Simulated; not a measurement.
Geometry relaxation, with input and output: CH6Si (charge +1)

System: CH6Si, charge +1, multiplicity 2.
Method: PBE0/def2-SVP, UKS.

The geometry comes from this level: PBE0-D4/def2-TZVP. Figures and captions count atoms from 1; the log counts them from 0 in places.

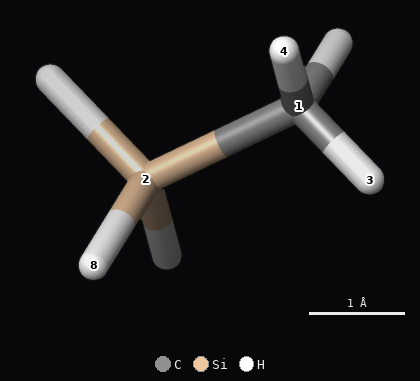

The input geometry (stick view, seen at a tilt; atoms are numbered from 1 in the order of the input). Bond lengths as drawn: C–H 1.09 Å, C–Si 1.87 Å and H–Si 1.49 Å.

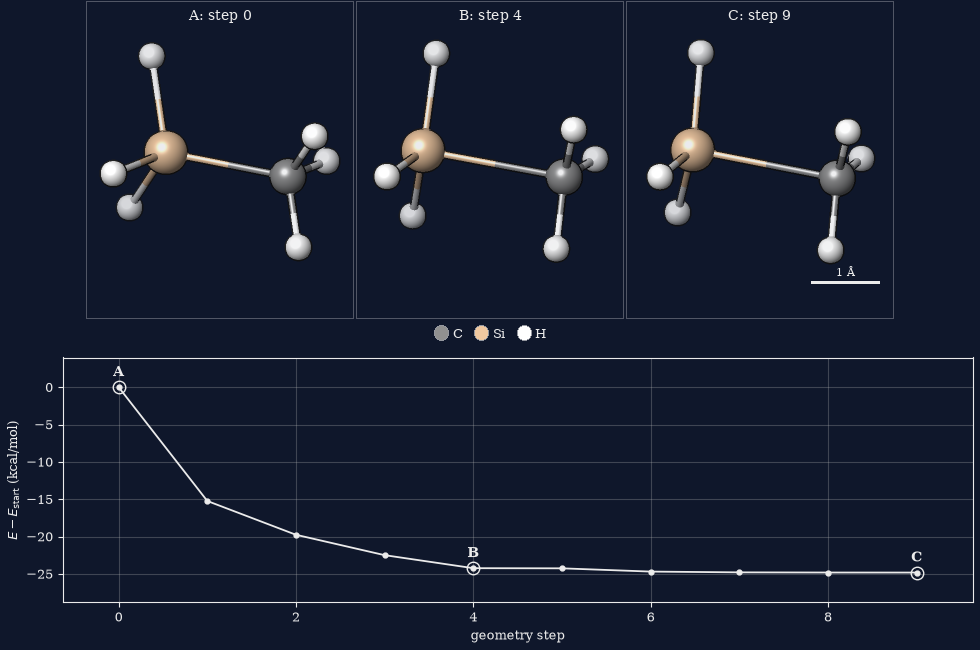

Frames of the relaxation (ball-and-stick view, seen at a tilt) above the curves, on which the letters mark them (the first geometry is step 0 here and step 1 in the log).

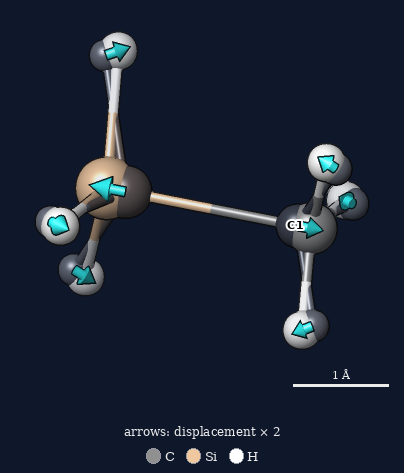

Start (faint) and end (solid) with the displacements as teal arrows, magnified 2 times (ball-and-stick view, seen at a tilt). The two geometries are laid on each other by the best rigid fit. The energy falls by 24.8 kcal/mol in 9 geometry steps. The largest force component goes from 2.5 to 0.0059 eV/Å. The atom that moves furthest after the best rigid fit is Si2 (0.20 Å). By element the largest moves are Si 0.20 Å, H 0.14 Å, C 0.14 Å. Among the contacts that change: C1–Si2 1.871 → 2.215 Å, Si2–H6 1.488 → 1.481 Å, C1–H3 1.092 → 1.099 Å. Among the angles that change: Si2–C1–H4 110.8° → 97.3°, C1–Si2–H6 110.7° → 97.7°, Si2–C1–H3 110.8° → 98.2°. (Atoms are counted from 1 in the order of the input.)

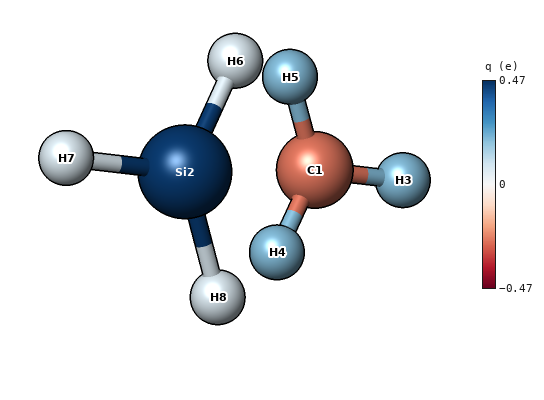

Mulliken charges, as the colour of each atom (ball-and-stick view, seen at a tilt; atoms are numbered from 1 in the order of the input). By element: C −0.25, Si +0.45 and H +0.06 to +0.20 e.

The input that produced these results follows, with the program's output.

## Input
```yaml
crystal:
  periodic: [false, false, false]
  atoms:
    - symbol: C
      position_ang: [-0.181500, 0.239740, -0.940300]
    - symbol: Si
      position_ang: [0.162420, -0.214550, 0.841500]
    - symbol: H
      position_ang: [-1.240470, 0.112510, -1.175580]
    - symbol: H
      position_ang: [0.395470, -0.391420, -1.619800]
    - symbol: H
      position_ang: [0.086600, 1.280720, -1.133860]
    - symbol: H
      position_ang: [-0.624960, 0.646220, 1.765390]
    - symbol: H
      position_ang: [1.605560, -0.040010, 1.159870]
    - symbol: H
      position_ang: [-0.203110, -1.633210, 1.102780]
basis:
  gaussian: {orbitals: def2-SVP}
total_charge: 1
magnetization: {spin_polarized: true, initial_magnetization: 1}
hamiltonian: {xc: {name: PBE0}}
relax: {}
```

Command:
```bash
dft run input.yaml --threads 1 --pin off --max-ram 3480MiB --events-out events.jsonl --progress --plain --runs-dir runs
```

## Log
```
The last accepted step is kept in runs//last_step.txt (removed where the run ends without a failure and the disk answers)
Functional definition: PBE0
  name "PBE0"
  parameter a = 0.25
  parameter kappa = 0.804
  parameter beta = 0.06672455060314922
  exchange = (1 - a)*pbe_x(kappa = kappa, mu = beta*pi^2/3) + a*exact_x
  correlation = pbe_c(beta = beta)
666 factors; integrals over basis functions are off by at most 3.4e-4 eV
mean field evaluation 1: about -8982.9779 eV, gradient 4.3e1 eV
mean field evaluation 2: about -8971.4289 eV, gradient 5.5e1 eV
mean field evaluation 4: about -8992.5071 eV, gradient 3.5e0 eV
mean field evaluation 8: about -8992.6759 eV, gradient 1.0e0 eV
mean field evaluation 16: about -8992.7353 eV, gradient 3.4e-2 eV
mean field evaluation 32: about -8992.7355 eV, gradient 5.1e-5 eV
mean field -8992.73546128 eV, -330.4769327069 hartree, gradient 1.1e-5 eV, S^2 0.757930; 4 other end points of the search recorded, 0 dependent functions left out
the calculation of the forces begins
reference -8992.73548280 eV, -330.4769334979 hartree; 13, 12 occupied and 49, 50 virtual orbitals, 666 factors
relax step   1: F+E_penalty+E_count = -8992.73546128 eV  Δ(F+E_penalty+E_count) = +0.000e0 eV  max|allowed force component| = 2.476e0 eV/Å  Δτ_max = 0.0000 Å  (151 SCF iters, accepted)
these checks for a lower state are left out or cut short: starts, cluster_reference, orbital_swaps, neighbouring_geometries, increment
666 factors; integrals over basis functions are off by at most 3.7e-4 eV
mean field evaluation 64: about -8993.3906 eV, gradient 1.7e-1 eV
mean field -8993.39633912 eV, -330.5012195197 hartree, gradient 5.0e-5 eV, S^2 0.756678; 1 other end points of the search recorded, 0 dependent functions left out
the calculation of the forces begins
reference -8993.39636071 eV, -330.5012203129 hartree; 13, 12 occupied and 49, 50 virtual orbitals, 666 factors
relax step   2: F+E_penalty+E_count = -8993.39633912 eV  Δ(F+E_penalty+E_count) = -6.609e-1 eV  max|allowed force component| = 1.983e0 eV/Å  Δτ_max = 0.1953 Å  (37 SCF iters, accepted)
these checks for a lower state are left out or cut short: starts, cluster_reference, orbital_swaps, neighbouring_geometries, increment
666 factors; integrals over basis functions are off by at most 3.9e-4 eV
mean field -8993.59254828 eV, -330.5084300734 hartree, gradient 1.8e-5 eV, S^2 0.755303; 0 other end points of the search recorded, 0 dependent functions left out
the calculation of the forces begins
reference -8993.59256970 eV, -330.5084308604 hartree; 13, 12 occupied and 49, 50 virtual orbitals, 666 factors
relax step   3: F+E_penalty+E_count = -8993.59254828 eV  Δ(F+E_penalty+E_count) = -1.962e-1 eV  max|allowed force component| = 1.042e0 eV/Å  Δτ_max = 0.1408 Å  (29 SCF iters, accepted)
these checks for a lower state are left out or cut short: starts, cluster_reference, orbital_swaps, neighbouring_geometries, increment
666 factors; integrals over basis functions are off by at most 3.8e-4 eV
mean field -8993.71089550 eV, -330.5127792536 hartree, gradient 9.9e-6 eV, S^2 0.754602; 0 other end points of the search recorded, 0 dependent functions left out
the calculation of the forces begins
reference -8993.71091708 eV, -330.5127800465 hartree; 13, 12 occupied and 49, 50 virtual orbitals, 666 factors
relax step   4: F+E_penalty+E_count = -8993.71089550 eV  Δ(F+E_penalty+E_count) = -1.183e-1 eV  max|allowed force component| = 6.049e-1 eV/Å  Δτ_max = 0.0816 Å  (30 SCF iters, accepted)
these checks for a lower state are left out or cut short: starts, cluster_reference, orbital_swaps, neighbouring_geometries, increment
666 factors; integrals over basis functions are off by at most 3.4e-4 eV
mean field -8993.78646963 eV, -330.5155565515 hartree, gradient 1.5e-5 eV, S^2 0.753719; 0 other end points of the search recorded, 0 dependent functions left out
the calculation of the forces begins
reference -8993.78649108 eV, -330.5155573398 hartree; 13, 12 occupied and 49, 50 virtual orbitals, 666 factors
relax step   5: F+E_penalty+E_count = -8993.78646963 eV  Δ(F+E_penalty+E_count) = -7.557e-2 eV  max|allowed force component| = 3.293e-1 eV/Å  Δτ_max = 0.2000 Å  (28 SCF iters, accepted)
these checks for a lower state are left out or cut short: starts, cluster_reference, orbital_swaps, neighbouring_geometries, increment
666 factors; integrals over basis functions are off by at most 3.4e-4 eV
mean field evaluation 96: about -8993.7873 eV, gradient 9.4e-5 eV
mean field -8993.78734419 eV, -330.5155886910 hartree, gradient 2.4e-5 eV, S^2 0.753771; 0 other end points of the search recorded, 0 dependent functions left out
the calculation of the forces begins
reference -8993.78736568 eV, -330.5155894807 hartree; 13, 12 occupied and 49, 50 virtual orbitals, 666 factors
relax step   6: F+E_penalty+E_count = -8993.78734419 eV  Δ(F+E_penalty+E_count) = -8.746e-4 eV  max|allowed force component| = 4.665e-1 eV/Å  Δτ_max = 0.0571 Å  (27 SCF iters, accepted)
these checks for a lower state are left out or cut short: starts, cluster_reference, orbital_swaps, neighbouring_geometries, increment
666 factors; integrals over basis functions are off by at most 3.4e-4 eV
mean field -8993.80624160 eV, -330.5162831580 hartree, gradient 3.5e-5 eV, S^2 0.753523; 0 other end points of the search recorded, 0 dependent functions left out
the calculation of the forces begins
reference -8993.80626319 eV, -330.5162839514 hartree; 13, 12 occupied and 49, 50 virtual orbitals, 666 factors
relax step   7: F+E_penalty+E_count = -8993.80624160 eV  Δ(F+E_penalty+E_count) = -1.890e-2 eV  max|allowed force component| = 9.778e-2 eV/Å  Δτ_max = 0.0489 Å  (26 SCF iters, accepted)
these checks for a lower state are left out or cut short: starts, cluster_reference, orbital_swaps, neighbouring_geometries, increment
666 factors; integrals over basis functions are off by at most 3.6e-4 eV
mean field -8993.81075448 eV, -330.5164490033 hartree, gradient 8.8e-6 eV, S^2 0.753439; 0 other end points of the search recorded, 0 dependent functions left out
the calculation of the forces begins
reference -8993.81077608 eV, -330.5164497971 hartree; 13, 12 occupied and 49, 50 virtual orbitals, 666 factors
relax step   8: F+E_penalty+E_count = -8993.81075448 eV  Δ(F+E_penalty+E_count) = -4.513e-3 eV  max|allowed force component| = 8.763e-2 eV/Å  Δτ_max = 0.0530 Å  (27 SCF iters, accepted)
these checks for a lower state are left out or cut short: starts, cluster_reference, orbital_swaps, neighbouring_geometries, increment
666 factors; integrals over basis functions are off by at most 3.6e-4 eV
mean field -8993.81167074 eV, -330.5164826753 hartree, gradient 1.5e-5 eV, S^2 0.753395; 0 other end points of the search recorded, 0 dependent functions left out
the calculation of the forces begins
reference -8993.81169236 eV, -330.5164834697 hartree; 13, 12 occupied and 49, 50 virtual orbitals, 666 factors
relax step   9: F+E_penalty+E_count = -8993.81167074 eV  Δ(F+E_penalty+E_count) = -9.163e-4 eV  max|allowed force component| = 2.591e-2 eV/Å  Δτ_max = 0.0131 Å  (24 SCF iters, accepted)
these checks for a lower state are left out or cut short: starts, cluster_reference, orbital_swaps, neighbouring_geometries, increment
666 factors; integrals over basis functions are off by at most 3.6e-4 eV
mean field -8993.81188810 eV, -330.5164906629 hartree, gradient 1.1e-5 eV, S^2 0.753386; 0 other end points of the search recorded, 0 dependent functions left out
the calculation of the forces begins
reference -8993.81190971 eV, -330.5164914573 hartree; 13, 12 occupied and 49, 50 virtual orbitals, 666 factors
relax step  10: F+E_penalty+E_count = -8993.81188810 eV  Δ(F+E_penalty+E_count) = -2.174e-4 eV  max|allowed force component| = 5.885e-3 eV/Å  Δτ_max = 0.0165 Å  (25 SCF iters, accepted)
666 factors; integrals over basis functions are off by at most 3.6e-4 eV
mean field evaluation 128: about -8993.1411 eV, gradient 9.4e0 eV
mean field -8993.81188810 eV, -330.5164906629 hartree, gradient 1.1e-5 eV, S^2 0.753386; 1 other end points of the search recorded, 0 dependent functions left out
the calculation of the forces begins
reference -8993.81190971 eV, -330.5164914573 hartree; 13, 12 occupied and 49, 50 virtual orbitals, 666 factors
Total energy: -8993.81190971 eV, -330.5164914573 hartree
Atom 0 at    -0.206947     0.274234    -1.075211 Å, force     0.000625     0.001146    -0.003437 eV/Å
Atom 1 at     0.198790    -0.263952     1.034612 Å, force     0.002436    -0.001293     0.005885 eV/Å
Atom 2 at    -1.287662     0.076215    -1.081530 Å, force     0.001594    -0.000335     0.002195 eV/Å
Atom 3 at     0.460161    -0.465414    -1.539491 Å, force     0.000078    -0.000096    -0.000821 eV/Å
Atom 4 at     0.130217     1.318757    -1.020789 Å, force    -0.000058     0.000519    -0.000667 eV/Å
Atom 5 at    -0.697320     0.730435     1.668838 Å, force    -0.002734     0.001003     0.000298 eV/Å
Atom 6 at     1.655544     0.002937     1.043341 Å, force     0.000260     0.000903    -0.002945 eV/Å
Atom 7 at    -0.252773    -1.673212     0.970230 Å, force    -0.002201    -0.001848    -0.000509 eV/Å
Dipole moment:    -0.023806     0.032037    -0.125367 e Å
```

## Trajectory as extended XYZ (Å, eV, eV/Å), 10 frames, from step=1 to step=10
```
8
Properties=species:S:1:pos:R:3:forces:R:3 step=1 energy=-8992.73546
C    -0.1815    0.2397   -0.9403   -1.9856   0.3520  -2.4759
Si    0.1624   -0.2145    0.8415    1.6617  -0.1676   1.6347
H    -1.2405    0.1125   -1.1756   -0.3182  -0.0300  -0.0992
H     0.3955   -0.3914   -1.6198    0.5759  -1.0742   0.4430
H     0.0866    1.2807   -1.1339    0.2286   0.8067   0.9899
H    -0.6250    0.6462    1.7654   -0.2862   1.0092  -0.2062
H     1.6056   -0.0400    1.1599    0.0784  -0.1136   0.4407
H    -0.2031   -1.6332    1.1028    0.0453  -0.7824  -0.7270
8
Properties=species:S:1:pos:R:3:forces:R:3 step=2 energy=-8993.39634
C    -0.2601    0.2282   -0.9507   -0.2494   0.5299  -1.9825
Si    0.2204   -0.2092    0.8600    0.6805  -0.4059   1.8305
H    -1.3177    0.1092   -1.2134   -0.0968  -0.0402   0.0769
H     0.3926   -0.4699   -1.5274   -0.1206  -0.1698   0.5182
H     0.0669    1.2936   -1.0148   -0.1197  -0.1755   0.5169
H    -0.6059    0.8026    1.6499    0.0493  -0.0622  -0.4619
H     1.6483   -0.0644    1.2710   -0.1245   0.0185  -0.1430
H    -0.1446   -1.6900    0.9253   -0.0188   0.3052  -0.3551
8
Properties=species:S:1:pos:R:3:forces:R:3 step=3 energy=-8993.59255
C    -0.2965    0.2263   -0.9673    0.8393   0.4480  -1.0064
Si    0.2786   -0.2143    0.9147   -0.4907  -0.3933   1.0419
H    -1.3583    0.1034   -1.2193    0.0273  -0.0286   0.1158
H     0.3964   -0.5410   -1.4209   -0.5001   0.5094   0.2419
H     0.0572    1.2954   -0.8870   -0.2783  -0.6929  -0.1073
H    -0.6320    0.8659    1.5269    0.3905  -0.6316  -0.2192
H     1.7147   -0.0511    1.2674   -0.1246   0.0485  -0.2461
H    -0.1600   -1.6846    0.7855    0.1365   0.7405   0.1795
8
Properties=species:S:1:pos:R:3:forces:R:3 step=4 energy=-8993.71090
C    -0.2932    0.2470   -1.0367    0.6049   0.2180  -0.3637
Si    0.2796   -0.2341    0.9833   -0.4745  -0.2088   0.4167
H    -1.3596    0.1162   -1.2643    0.0138  -0.0532   0.1918
H     0.3893   -0.5230   -1.4723   -0.2576   0.3364   0.2115
H     0.0514    1.3056   -0.9406   -0.1106  -0.4606  -0.0201
H    -0.6277    0.8188    1.5934    0.2461  -0.4247  -0.2221
H     1.7255   -0.0499    1.2703   -0.0912   0.0615  -0.2697
H    -0.1652   -1.6805    0.8669    0.0691   0.5313   0.0557
8
Properties=species:S:1:pos:R:3:forces:R:3 step=5 energy=-8993.78647
C    -0.2291    0.2545   -1.0217   -0.2541   0.0486  -0.3293
Si    0.2244   -0.2552    1.0209    0.0751   0.0216  -0.0268
H    -1.3067    0.0879   -1.1335   -0.0490  -0.0237   0.0501
H     0.4329   -0.4980   -1.4648    0.1585  -0.0627  -0.0389
H     0.1013    1.2965   -0.9431    0.1244   0.1222   0.0148
H    -0.6778    0.7795    1.5855   -0.0073  -0.1026   0.1152
H     1.6813   -0.0031    1.0809   -0.0178  -0.0221   0.0647
H    -0.2262   -1.6621    0.8757   -0.0298   0.0186   0.1504
8
Properties=species:S:1:pos:R:3:forces:R:3 step=6 energy=-8993.78734
C    -0.2358    0.2692   -1.0765   -0.1053  -0.1551   0.4665
Si    0.2330   -0.2536    1.0208   -0.1931  -0.0006  -0.1211
H    -1.3127    0.0862   -1.1320   -0.0890   0.0187  -0.1208
H     0.4437   -0.4977   -1.4524    0.1627  -0.1112  -0.2779
H     0.1124    1.2934   -0.9316    0.0893   0.2858  -0.1625
H    -0.6847    0.7516    1.6040    0.0230   0.0011   0.0975
H     1.6844    0.0027    1.0625    0.0810   0.0051   0.0339
H    -0.2402   -1.6519    0.9052    0.0314  -0.0439   0.0844
8
Properties=species:S:1:pos:R:3:forces:R:3 step=7 energy=-8993.80624
C    -0.2338    0.2650   -1.0606   -0.0321   0.0178  -0.0814
Si    0.2288   -0.2551    1.0234   -0.0978  -0.0336   0.0534
H    -1.3121    0.0920   -1.1515   -0.0558  -0.0237   0.0460
H     0.4374   -0.4849   -1.4991    0.0741  -0.0433  -0.0195
H     0.1064    1.3055   -0.9786    0.0533   0.0687   0.0131
H    -0.6774    0.7468    1.6354    0.0051  -0.0063   0.0090
H     1.6826   -0.0072    1.0957    0.0497   0.0185  -0.0320
H    -0.2319   -1.6621    0.9351    0.0035   0.0020   0.0115
8
Properties=species:S:1:pos:R:3:forces:R:3 step=8 energy=-8993.81075
C    -0.2161    0.2717   -1.0723    0.0505   0.0139  -0.0156
Si    0.2031   -0.2619    1.0304    0.0426   0.0011   0.0228
H    -1.2981    0.0817   -1.1071    0.0345   0.0067  -0.0010
H     0.4581   -0.4761   -1.5203   -0.0555   0.0756   0.0186
H     0.1266    1.3164   -0.9990   -0.0254  -0.0876  -0.0289
H    -0.6909    0.7395    1.6610    0.0040  -0.0339  -0.0073
H     1.6619    0.0028    1.0479   -0.0425  -0.0077  -0.0004
H    -0.2446   -1.6741    0.9594   -0.0082   0.0318   0.0118
8
Properties=species:S:1:pos:R:3:forces:R:3 step=9 energy=-8993.81167
C    -0.2110    0.2735   -1.0752    0.0105   0.0010   0.0034
Si    0.2010   -0.2639    1.0361    0.0162   0.0078  -0.0167
H    -1.2925    0.0797   -1.0969    0.0208   0.0022   0.0059
H     0.4597   -0.4693   -1.5314   -0.0172   0.0226   0.0046
H     0.1292    1.3175   -1.0119   -0.0083  -0.0259  -0.0095
H    -0.6948    0.7324    1.6682   -0.0019  -0.0047   0.0030
H     1.6583    0.0037    1.0423   -0.0172  -0.0045   0.0045
H    -0.2499   -1.6735    0.9689   -0.0030   0.0015   0.0048
8
Properties=species:S:1:pos:R:3:forces:R:3 step=10 energy=-8993.81189
C    -0.2069    0.2742   -1.0752    0.0006   0.0011  -0.0034
Si    0.1988   -0.2640    1.0346    0.0024  -0.0013   0.0059
H    -1.2877    0.0762   -1.0815    0.0016  -0.0003   0.0022
H     0.4602   -0.4654   -1.5395    0.0001  -0.0001  -0.0008
H     0.1302    1.3188   -1.0208   -0.0001   0.0005  -0.0007
H    -0.6973    0.7304    1.6688   -0.0027   0.0010   0.0003
H     1.6555    0.0029    1.0433    0.0003   0.0009  -0.0029
H    -0.2528   -1.6732    0.9702   -0.0022  -0.0018  -0.0005
```

## Summary

| quantity | value |
| --- | --- |
| outcome | converged |
| total energy | −330.516491 hartree |
| basis functions | 62 |
| largest force | 0.006 eV/Å |
| ⟨S²⟩ | 0.753 |
| SCF solution under orbital rotations | stable |
| hardware | 1 thread of AMD EPYC (Zen 5), 32 GiB of memory available, shared host |
| wall time | 11 s |
| peak memory | 0.16 GiB |
